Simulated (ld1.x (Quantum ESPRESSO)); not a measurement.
# Sr: generating and testing an RRKJ potential

Do these settings give a usable potential? It is generated, then checked for transferability, scattering, ghosts and hardness.

Method: ld1.x (Quantum ESPRESSO) 7.5, PBE, scalar-relativistic.

### 1 The design

The settings as typed:

| Item | Value |
| --- | --- |
| element | strontium (Sr, Z = 38) |
| type | norm-conserving RRKJ (Kleinman–Bylander form) |
| frozen core | [Ar] 3d10 |
| valence charge | 10 |
| reference configuration | 4s2 4p6 4d0 5s2 5p0 |
| partial waves | 4p (bound): rc 2.60 bohr; 4d (bound, empty): rc 3.50 bohr; 4s (bound): rc 1.70 bohr |
| occupied shells without a wave | 5s |
| local potential | the s channel |
| core correction | Bessel-smoothed model core inside 1.50 bohr |

The nodes and maxima of the atom's own shells, from an earlier all-electron run, set the scale for the radii.

All-electron outer shells of the reference configuration (PBE, scalar-relativistic, ld1.x):

| shell | level (eV) | outermost node (bohr) | outermost maximum (bohr) |
| --- | --- | --- | --- |
| 3p | -256.15 | 0.19 | 0.43 |
| 3d | -128.02 | – | 0.38 |
| 4s | -40.90 | 0.59 | 1.19 |
| 4p | -22.82 | 0.61 | 1.33 |
| 5s | -3.53 | 1.65 | 3.72 |
| 5p | -1.28 | 1.96 | 4.83 |
| 4d | -1.28 | 0.65 | 2.12 |

### 2 The generation run

Contents of Sr.in:

```
 &input
   title='Sr', zed=38., rel=1, dft='PBE', iswitch=3,
   config='[Kr] 4d0 5s2 5p0',
   nld=3, rlderiv=3.80, eminld=-5.0, emaxld=5.0, deld=0.02
 /
 &inputp
   pseudotype=2, tm=.false., lloc=0,
   nlcc=.true., new_core_ps=.true., rcore=1.50,
   file_pseudopw='Sr.UPF', file_wfcaegen='ae.wfc', file_wfcncgen='nc.wfc', file_beta='beta', file_chi='chi'
 /
3
4P  2  1   6.00   0.00  2.60  2.60  0.0
4D  3  2   0.00   0.00  3.50  3.50  0.0
4S  1  0   2.00   0.00  1.70  1.70  0.0
 &test
   configts(1)='4s2 4p6 4d0 5s2 5p0'
 /
```

On the command line:

```sh
$ ld1.x < Sr.in > Sr.out
```

Output in Sr.out (without the banner and most projector matrices):

```text
     Program LD1 v.7.5
     --------------------------- All-electron run ----------------------------

     Sr
     scalar relativistic calculation

     atomic number is 38.00
     dft =PBE   lsd =0 sic =0 latt =0  beta=0.20 tr2=1.0E-14
     Exchange-correlation= PBE
                           (   1   4   3   4   0   0   0)
     mesh =1221 r(mesh) = 100.72700 a.u. xmin = -7.00 dx = 0.01250
     1 Ry =  13.60569312 eV, c = 137.03599908

     n l     nl                  e(Ry)          e(Ha)          e(eV)
     1 0     1S 1( 2.00)     -1171.3786      -585.6893    -15937.4181
     2 0     2S 1( 2.00)      -158.6122       -79.3061     -2158.0285
     2 1     2P 1( 6.00)      -140.9331       -70.4665     -1917.4921
     3 0     3S 1( 2.00)       -24.5324       -12.2662      -333.7798
     3 1     3P 1( 6.00)       -18.8270        -9.4135      -256.1538
     4 0     4S 1( 2.00)        -3.0061        -1.5030       -40.9001
     4 1     4P 1( 6.00)        -1.6774        -0.8387       -22.8219
     3 2     3D 1(10.00)        -9.4090        -4.7045      -128.0157
     4 2     4D 1( 0.00)        -0.0942        -0.0471        -1.2814
     5 0     5S 1( 2.00)        -0.2592        -0.1296        -3.5260
     5 1     5P 1( 0.00)        -0.0944        -0.0472        -1.2843

     final scf error:  6.2E-15 reached in  32 iterations

     Etot =   -6358.990249 Ry,   -3179.495124 Ha,  -86518.469900 eV

     Ekin =    6521.055645 Ry,    3260.527822 Ha,   88723.481941 eV
     Encl =  -15314.343636 Ry,   -7657.171818 Ha, -208362.259894 eV
     Eh   =    2644.142363 Ry,    1322.071181 Ha,   35975.389561 eV
     Exc  =    -209.844620 Ry,    -104.922310 Ha,   -2855.081508 eV

     normalization and overlap integrals

     s(1S/1S) =  1.000000  <r> =   0.0392  <r2> =    0.0021  r(max) =   0.0257
     s(2S/2S) =  1.000000  <r> =   0.1725  <r2> =    0.0351  r(max) =   0.1459
     s(2P/2P) =  1.000000  <r> =   0.1504  <r2> =    0.0277  r(max) =   0.1165
     s(3S/3S) =  1.000000  <r> =   0.4920  <r2> =    0.2779  r(max) =   0.4382
     s(3P/3P) =  1.000000  <r> =   0.4985  <r2> =    0.2901  r(max) =   0.4328
     s(4S/4S) =  1.000000  <r> =   1.3570  <r2> =    2.0936  r(max) =   1.1911
     s(4P/4P) =  1.000000  <r> =   1.5674  <r2> =    2.8342  r(max) =   1.3330
     s(3D/3D) =  1.000000  <r> =   0.4983  <r2> =    0.3028  r(max) =   0.3772
     s(4D/4D) =  1.000000  <r> =   3.5366  <r2> =   16.3130  r(max) =   2.1168
     s(5S/5S) =  1.000000  <r> =   4.3329  <r2> =   21.4037  r(max) =   3.7151
     s(5P/5P) =  1.000000  <r> =   5.9219  <r2> =   40.4549  r(max) =   4.8303

     ------------------------ End of All-electron run ------------------------

     --------------------- Generating NC pseudopotential ---------------------

      Generating local pot.: lloc=0, matching radius rcloc =   1.7000

      Computing core charge for nlcc:

       r > 1.51 : true rho core
      Core charge pseudized with two Bessel functions
      Integrated core pseudo-charge :   3.66

      Wfc   4P  rcut= 2.618  Estimated cut-off energy=       26.89 Ry
      This function has    0 nodes for 0 < r <    2.618

      Wfc   4D  rcut= 3.534  Estimated cut-off energy=       18.58 Ry
      This function has    0 nodes for 0 < r <    3.534

     ------------------- End of pseudopotential generation -------------------

     [... the all-electron block is printed once more ...]


     Computing logarithmic derivative in   3.78552
     Message from routine compute phi:
     negative determinant

      ld=  -0.165271 f2ae -0.075702 faenor  0.576682
     Computing logarithmic derivative in   3.78552
     Computing the partial wave expansion
       no projector for channel:   0
     R is outside the sphere for l=    1 j= 0.00
     R is outside the sphere for l=    2 j= 0.00

     ---------------------- Testing the pseudopotential ----------------------

     Sr
     scalar relativistic calculation

     atomic number is 38.00   valence charge is 10.00
     dft =PBE   lsd =0 sic =0 latt =0  beta=0.20 tr2=1.0E-14
     mesh =1221 r(mesh) = 100.72700 xmin = -7.00 dx = 0.01250

     n l     nl             e AE (Ry)        e PS (Ry)    De AE-PS (Ry)
     1 0     4S   1( 2.00)       -3.00610       -3.00611        0.00001
     2 1     4P   1( 6.00)       -1.67738       -1.67738       -0.00000
     3 2     4D   1( 0.00)       -0.09418       -0.09418        0.00000
     2 0     5S   1( 2.00)       -0.25916       -0.26858        0.00942  !
     3 1     5P   1( 0.00)       -0.09440       -0.09799        0.00360

     eps = 3.9E-15  iter = 21

     Etot =   -6358.990249 Ry,   -3179.495124 Ha,  -86518.469900 eV
     Etotps =   -64.728090 Ry,     -32.364045 Ha,    -880.670536 eV

     Ekin =      17.324183 Ry,       8.662091 Ha,     235.707515 eV
     Encl =    -116.767055 Ry,     -58.383527 Ha,   -1588.696712 eV
     Ehrt =      47.740976 Ry,      23.870488 Ha,     649.549064 eV
     Ecxc =     -11.978106 Ry,      -5.989053 Ha,    -162.970435 eV
     (Ecc =      -2.411704 Ry,      -1.205852 Ha,     -32.812906 eV)
     Epseu=      -1.048088 Ry,      -0.524044 Ha,     -14.259967 eV

     ---------------------- End of pseudopotential test ----------------------
```

Wall time 1.8 s (1 thread of Neoverse-V1, shared host). This counts the later configuration tests of the new file too.

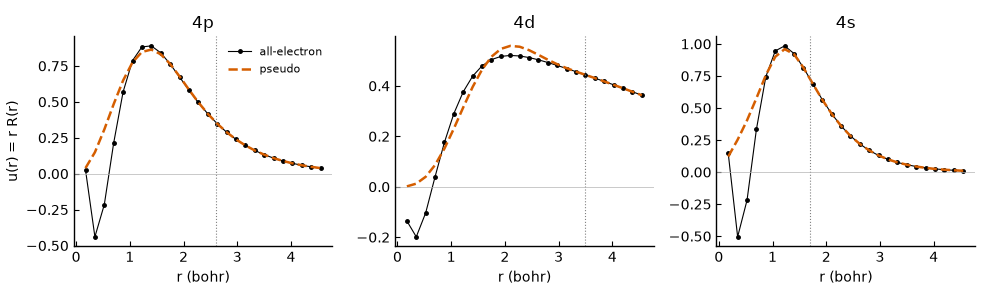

Bound waves of the atom and their pseudo partners (4p, 4d, 4s), with the matching radii dotted. The curves join 26 sampled radii, too few to resolve the innermost nodes.

### 3 Testing the new file in other configurations

Contents of Sr.test.in:

```
 &input
   title='Sr', zed=38., rel=1, dft='PBE', iswitch=2,
   config='[Kr] 4d0 5s2 5p0'
 /
 &test
   file_pseudo='Sr.UPF', nconf=8,
   configts(1)='4s2 4p6 4d0 5s2 5p0',
   configts(2)='4s2 4p6 4d0 5s1 5p0',
   configts(3)='4s2 4p6 4d0 5s0 5p0',
   configts(4)='4s2 4p6 4d0 5s1.5 5p0',
   configts(5)='4s1 4p6 4d0 5s2 5p0',
   configts(6)='4s2 4p6 4d0 5s1 5p1',
   configts(7)='4s2 4p6 4d0 5s0 5p2',
   configts(8)='4s2 4p6 4d0 5s0 5p1'
 /
```

On the command line:

```sh
$ ld1.x < Sr.test.in > Sr.test.out
```

Sr.test.out, the pseudopotential blocks:

```text
     ---------------------- Testing the pseudopotential ----------------------

     Sr
     scalar relativistic calculation

     atomic number is 38.00   valence charge is 10.00
     dft =PBE   lsd =0 sic =0 latt =0  beta=0.20 tr2=1.0E-14
     mesh =1221 r(mesh) = 100.72700 xmin = -7.00 dx = 0.01250

     n l     nl             e AE (Ry)        e PS (Ry)    De AE-PS (Ry)
     1 0     4S   1( 2.00)       -3.00610       -3.00611        0.00001
     2 1     4P   1( 6.00)       -1.67738       -1.67738       -0.00000
     3 2     4D   1( 0.00)       -0.09418       -0.09418        0.00000
     2 0     5S   1( 2.00)       -0.25916       -0.26858        0.00942  !
     3 1     5P   1( 0.00)       -0.09440       -0.09799        0.00360

     eps = 5.5E-15  iter = 20

     Etot =   -6358.990249 Ry,   -3179.495124 Ha,  -86518.469900 eV
     Etotps =   -64.728091 Ry,     -32.364045 Ha,    -880.670536 eV

     Ekin =      17.324183 Ry,       8.662091 Ha,     235.707512 eV
     Encl =    -116.767054 Ry,     -58.383527 Ha,   -1588.696708 eV
     Ehrt =      47.740976 Ry,      23.870488 Ha,     649.549062 eV
     Ecxc =     -11.978106 Ry,      -5.989053 Ha,    -162.970435 eV
     (Ecc =      -2.411704 Ry,      -1.205852 Ha,     -32.812906 eV)
     Epseu=      -1.048088 Ry,      -0.524044 Ha,     -14.259967 eV

     ---------------------- End of pseudopotential test ----------------------

     ---------------------- Testing the pseudopotential ----------------------

     Sr
     [...]
     n l     nl             e AE (Ry)        e PS (Ry)    De AE-PS (Ry)
     1 0     4S   1( 2.00)       -3.47143       -3.48797        0.01654  !
     2 1     4P   1( 6.00)       -2.13981       -2.15566        0.01585  !
     3 2     4D   1( 0.00)       -0.49904       -0.51722        0.01819  !
     2 0     5S   1( 1.00)       -0.61357       -0.65345        0.03988  !
     3 1     5P   1( 0.00)       -0.39857       -0.43580        0.03724  !

     eps = 4.4E-15  iter = 15

     Etot =   -6358.557701 Ry,   -3179.278851 Ha,  -86512.584789 eV
     Etotps =   -64.271948 Ry,     -32.135974 Ha,    -874.464397 eV
     dEtot_ae =       0.432548 Ry
     dEtot_ps =       0.456143 Ry,   Delta E=      -0.023595 Ry

     [...]
     ---------------------- End of pseudopotential test ----------------------

     ---------------------- Testing the pseudopotential ----------------------

     Sr
     [...]
     n l     nl             e AE (Ry)        e PS (Ry)    De AE-PS (Ry)
     1 0     4S   1( 2.00)       -4.02216       -4.05318        0.03103  !
     2 1     4P   1( 6.00)       -2.68392       -2.71413        0.03021  !
     3 2     4D   1( 0.00)       -0.97686       -1.01290        0.03603  !
     2 0     5S   1( 0.00)       -0.99935       -1.08639        0.08705  !
     3 1     5P   1( 0.00)       -0.72096       -0.82826        0.10730  !

     eps = 4.9E-15  iter = 14

     Etot =   -6357.748724 Ry,   -3178.874362 Ha,  -86501.578090 eV
     Etotps =   -63.405289 Ry,     -31.702645 Ha,    -862.672909 eV
     dEtot_ae =       1.241525 Ry
     dEtot_ps =       1.322801 Ry,   Delta E=      -0.081276 Ry

     [...]
     ---------------------- End of pseudopotential test ----------------------

     ---------------------- Testing the pseudopotential ----------------------

     Sr
     [...]
     n l     nl             e AE (Ry)        e PS (Ry)    De AE-PS (Ry)
     1 0     4S   1( 2.00)       -3.22695       -3.23515        0.00820  !
     2 1     4P   1( 6.00)       -1.89714       -1.90499        0.00786  !
     3 2     4D   1( 0.00)       -0.28596       -0.29486        0.00890  !
     2 0     5S   1( 1.50)       -0.43071       -0.45371        0.02300  !
     3 1     5P   1( 0.00)       -0.24050       -0.25849        0.01799  !

     eps = 8.2E-15  iter = 17

     Etot =   -6358.818329 Ry,   -3179.409165 Ha,  -86516.130813 eV
     Etotps =   -64.548193 Ry,     -32.274097 Ha,    -878.222907 eV
     dEtot_ae =       0.171920 Ry
     dEtot_ps =       0.179897 Ry,   Delta E=      -0.007978 Ry

     [...]
     ---------------------- End of pseudopotential test ----------------------

     ---------------------- Testing the pseudopotential ----------------------

     Sr
     [...]
     n l     nl             e AE (Ry)        e PS (Ry)    De AE-PS (Ry)
     1 0     4S   1( 1.00)       -3.92723       -3.91089       -0.01635  !
     2 1     4P   1( 6.00)       -2.54788       -2.53608       -0.01180  !
     3 2     4D   1( 0.00)       -0.74230       -0.71533       -0.02697  !
     2 0     5S   1( 2.00)       -0.73913       -0.76355        0.02442  !
     3 1     5P   1( 0.00)       -0.48229       -0.50811        0.02582  !

     eps = 3.2E-15  iter = 19

     Etot =   -6355.534226 Ry,   -3177.767113 Ha,  -86471.448306 eV
     Etotps =   -61.278113 Ry,     -30.639056 Ha,    -833.731197 eV
     dEtot_ae =       3.456023 Ry
     dEtot_ps =       3.449978 Ry,   Delta E=       0.006046 Ry

     [...]
     ---------------------- End of pseudopotential test ----------------------

     ---------------------- Testing the pseudopotential ----------------------

     Sr
     [...]
     n l     nl             e AE (Ry)        e PS (Ry)    De AE-PS (Ry)
     1 0     4S   1( 2.00)       -3.10338       -3.09797       -0.00541  !
     2 1     4P   1( 6.00)       -1.77262       -1.76739       -0.00524  !
     3 2     4D   1( 0.00)       -0.15954       -0.15656       -0.00298
     2 0     5S   1( 1.00)       -0.30726       -0.31665        0.00939  !
     3 1     5P   1( 1.00)       -0.13417       -0.13394       -0.00023

     eps = 5.7E-15  iter = 22

     Etot =   -6358.821266 Ry,   -3179.410633 Ha,  -86516.170764 eV
     Etotps =   -64.551307 Ry,     -32.275653 Ha,    -878.265272 eV
     dEtot_ae =       0.168983 Ry
     dEtot_ps =       0.176784 Ry,   Delta E=      -0.007800 Ry

     [...]
     ---------------------- End of pseudopotential test ----------------------

     ---------------------- Testing the pseudopotential ----------------------

     Sr
     [...]
     n l     nl             e AE (Ry)        e PS (Ry)    De AE-PS (Ry)
     1 0     4S   1( 2.00)       -3.19309       -3.18167       -0.01142  !
     2 1     4P   1( 6.00)       -1.86001       -1.84905       -0.01095  !
     3 2     4D   1( 0.00)       -0.21958       -0.21315       -0.00643  !
     2 0     5S   1( 0.00)       -0.34784       -0.35731        0.00947  !
     3 1     5P   1( 2.00)       -0.16686       -0.16419       -0.00268

     eps = 6.6E-15  iter = 13

     Etot =   -6358.644305 Ry,   -3179.322153 Ha,  -86513.763095 eV
     Etotps =   -64.363274 Ry,     -32.181637 Ha,    -875.706957 eV
     dEtot_ae =       0.345944 Ry
     dEtot_ps =       0.364816 Ry,   Delta E=      -0.018873 Ry

     [...]
     ---------------------- End of pseudopotential test ----------------------

     ---------------------- Testing the pseudopotential ----------------------

     Sr
     [...]
     n l     nl             e AE (Ry)        e PS (Ry)    De AE-PS (Ry)
     1 0     4S   1( 2.00)       -3.56278       -3.56995        0.00718  !
     2 1     4P   1( 6.00)       -2.22840       -2.23544        0.00704  !
     3 2     4D   1( 0.00)       -0.56456       -0.57487        0.01031  !
     2 0     5S   1( 0.00)       -0.66104       -0.69438        0.03334  !
     3 1     5P   1( 1.00)       -0.44458       -0.47045        0.02587  !

     eps = 6.7E-15  iter = 14

     Etot =   -6358.341830 Ry,   -3179.170915 Ha,  -86509.647715 eV
     Etotps =   -64.051123 Ry,     -32.025561 Ha,    -871.459921 eV
     dEtot_ae =       0.648419 Ry
     dEtot_ps =       0.676968 Ry,   Delta E=      -0.028549 Ry

     [...]
     ---------------------- End of pseudopotential test ----------------------
```

Excitation and ionisation energies from 4s2 4p6 4d0 5s2 5p0, with the error of the potential.

| valence configuration | charge | ΔE all-electron (eV) | error AE − PS (meV) |
| --- | --- | --- | --- |
| 4s2 4p6 4d0 5s1 5p0 | +1 | 5.885 | -321 |
| 4s2 4p6 4d0 5s0 5p0 | +2 | 16.892 | -1106 |
| 4s2 4p6 4d0 5s1.5 5p0 | +0.5 | 2.339 | -109 |
| 4s1 4p6 4d0 5s2 5p0 | +1 | 47.022 | +82 |
| 4s2 4p6 4d0 5s1 5p1 | 0 | 2.299 | -106 |
| 4s2 4p6 4d0 5s0 5p2 | 0 | 4.707 | -257 |
| 4s2 4p6 4d0 5s0 5p1 | +1 | 8.822 | -388 |

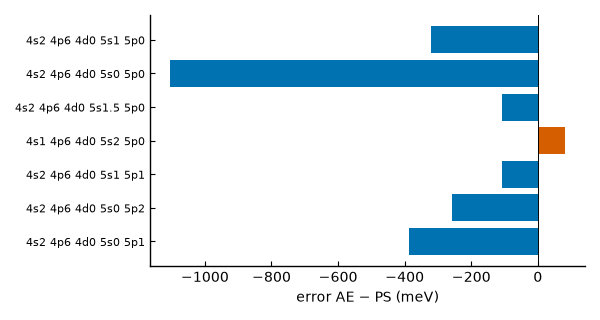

Error of the potential in each test configuration.

### 4 Scattering by logarithmic derivatives

Taken from the files of the generation run. The phase is arctan(r·u′/u) with u = r·R, unwrapped, with energies in Ry. A pole is an energy at which the radial function vanishes at the test radius. The pseudo phase is shifted by a multiple of π to meet the all-electron one at the reference energy. Levels narrower than the energy grid can be missing from the poles. The last column is the largest difference on the grid between −1 and +1 Ry.

| channel | radius (bohr) | reference (Ry) | poles AE | poles PS | window around the reference with phases within 0.05 rad (Ry) | largest difference near zero (rad) |
| --- | --- | --- | --- | --- | --- | --- |
| s | 3.79 | -3.01 | -3.01, 0.81 | -3.01, 0.72, 4.38 | below -0.4 | 0.101 |
| p | 3.79 | -1.68 | -1.65, 1.51 | -1.65, 1.28, 3.76 | below -0.1 | 0.171 |
| d | 3.79 | -0.09 | 0.22, 2.93 | 0.23, 3.86 | below 0.9 | 0.083 |

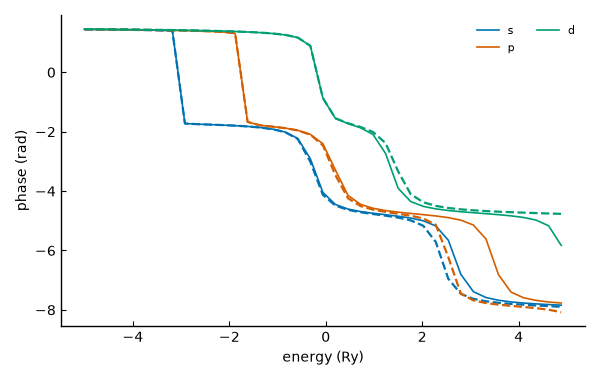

Phases by channel: all-electron solid, pseudo dashed.

### 5 Plane-wave convergence, by spherical Bessel functions

This step uses the generator's waves and projectors in a separate script. Basis: spherical Bessel functions vanishing at 20 bohr, q² up to the cutoff; potential fixed at the reference.

All-electron valence levels (Ry): 4p -1.6774, 5p -0.0944, 4d -0.0942, 4s -3.0061, 5s -0.2592. The lowest levels of each channel (Ry) by cutoff; the last column sums, over occupied levels, occupation times the distance from the level at 400 Ry. A positive value at high cutoff is not a bound level.

| cutoff (Ry) | p #1 | p #2 | d #1 | d #2 | s #1 | s #2 | f #1 | Σ f·Δε (mRy) |
| --- | --- | --- | --- | --- | --- | --- | --- | --- |
| 8 | -1.5808 | -0.0857 | -0.0930 | 0.0477 | -2.8056 | -0.2531 | 0.0906 | 1011.6 |
| 15 | -1.6764 | -0.0957 | -3.2504 | -0.0941 | -2.9296 | -0.2599 | 0.0906 | 176.4 |
| 25 | -1.6774 | -0.0972 | -5.4176 | -0.0942 | -2.9958 | -0.2675 | 0.0906 | 22.6 |
| 40 | -1.6774 | -0.0978 | -11.4739 | -0.0942 | -3.0007 | -0.2681 | 0.0906 | 11.9 |
| 45 | -1.6774 | -0.0978 | -12.0360 | -0.0942 | -3.0028 | -0.2682 | 0.0906 | 7.4 |
| 55 | -1.6774 | -0.0979 | -12.2891 | -0.0942 | -3.0055 | -0.2685 | 0.0906 | 1.4 |
| 60 | -1.6774 | -0.0979 | -12.3115 | -0.0942 | -3.0057 | -0.2685 | 0.0906 | 0.8 |
| 80 | -1.6774 | -0.0979 | -12.6139 | -0.0942 | -3.0059 | -0.2686 | 0.0906 | 0.5 |
| 400 | -1.6774 | -0.0979 | -12.7175 | -0.0942 | -3.0061 | -0.2686 | 0.0906 | 0.0 |

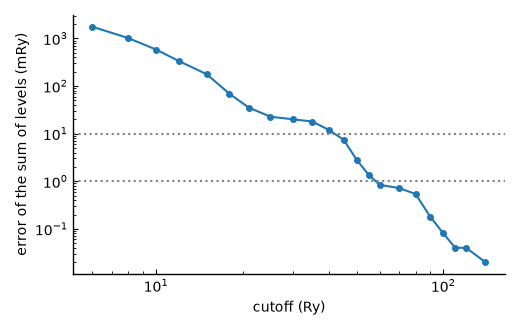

Occupation-weighted error of the valence levels against the cutoff; the dotted lines mark 10 and 1 mRy.

The sum stays within 10 mRy from 45 Ry and within 1 mRy from 60 Ry. The sum leaves out empty levels, which can need more. Ghost test: ghost state, bound below the all-electron valence or empty levels of the same l: d at -173.0 eV.

### 6 Outcome

| quantity | value |
| --- | --- |
| cutoffs for 10 and 1 mRy, occupied levels | 45 Ry and 60 Ry |
| bound ghosts | d at -173.03 eV |
| largest miss of a reference level | 128 meV (5s) |
| largest test error (AE − PS) | -1106 meV, for 4s2 4p6 4d0 5s0 5p0 |
| largest phase difference near zero energy, channels read | 0.171 rad |

**Reading.** A bound ghost (d) makes it unfit for use: electrons can fall into a state that the atom doesn't have. Already in the reference configuration the 5s level is off by 128 meV; it has no partial wave or projector of its own. The worst unpolarised test, 4s2 4p6 4d0 5s0 5p0, is off by 1106 meV on 16.9 eV; by total energies transferability rates as poor. The potential is of middling hardness: the looser tolerance needs 45 Ry. The slowest occupied level is 4s: taken alone it needs 55 Ry to come within 1 mRy, against 30 Ry for 5s. Near zero energy the largest phase difference among the channels read is 0.17 rad, in the p channel. These are tests on the free atom; a crystal test is still owed.
